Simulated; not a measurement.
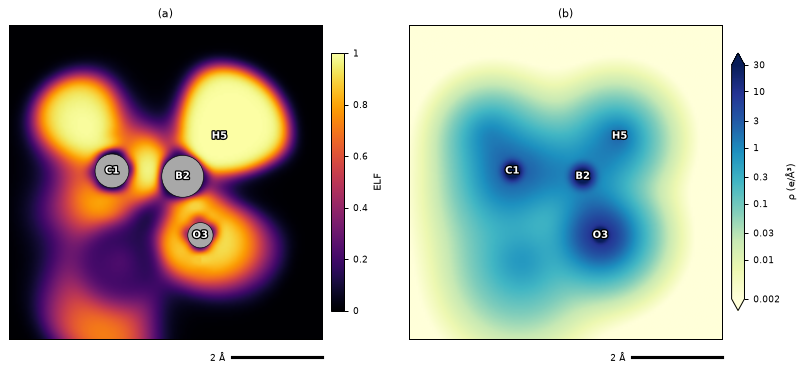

The picture shows: CH$_{3}$BOSn. (a) ELF; (b) electron density on the plane of atoms C1, B2 and O3. Grey discs cover the atomic cores in the ELF map.

Geometry: r2SCAN-D4/def2-SVP; core potentials replace the inner electrons of Sn.

These are results of isolated molecule in a Gaussian basis; Kohn-Sham density functional theory, functional PBE0, not measurements.

The calculation's input:

```
crystal:
  periodic: [false, false, false]
  atoms:
    - {symbol: C, position_ang: [-0.094432, -0.564581, -0.900243]}
    - {symbol: B, position_ang: [0.635322, 0.821453, -0.693684]}
    - {symbol: O, position_ang: [0.910014, 1.042362, 0.630840]}
    - {symbol: Sn, position_ang: [0.987071, -1.010948, 0.999230]}
    - {symbol: H, position_ang: [1.061688, 1.572925, -1.552951]}
    - {symbol: H, position_ang: [-1.132087, -0.484123, -0.521867]}
    - {symbol: H, position_ang: [-0.082765, -1.143537, -1.834124]}
basis:
  gaussian: {orbitals: def2-TZVPD}
output: {forces: true, orbitals: {seedname: orbitals}}
hamiltonian: {xc: pbe0}
```

Command:

```sh
dft run input.yaml --threads 2 --pin off --max-ram 4350MiB --events-out events.jsonl --progress --plain --runs-dir runs
```

### What does the map show?

The section cuts through C, B, O and H sites.
B–O (1.37 Å): the density is about 2.1 e/Å³ at the midpoint; the ELF peaks at about 0.90 between the atoms, as expected for a short, strongly polar bond.
C–B (1.58 Å): the density is about 1.4 e/Å³ at the midpoint; the ELF peaks at about 0.95 between the atoms: a covalent bond.
B–H (1.22 Å): the density is about 1.2 e/Å³ at the midpoint; the ELF climbs to about 1 towards the hydrogen, as it does in any bond to H; an ordinary covalent bond to hydrogen.
The ELF also peaks beside O3, away from the bonds: lone-pair regions.

Run time: the run behind this (7 atoms in its input) needed 6 s on 2 threads of Arm Neoverse V1. The host was shared with other jobs. The program was a development build.
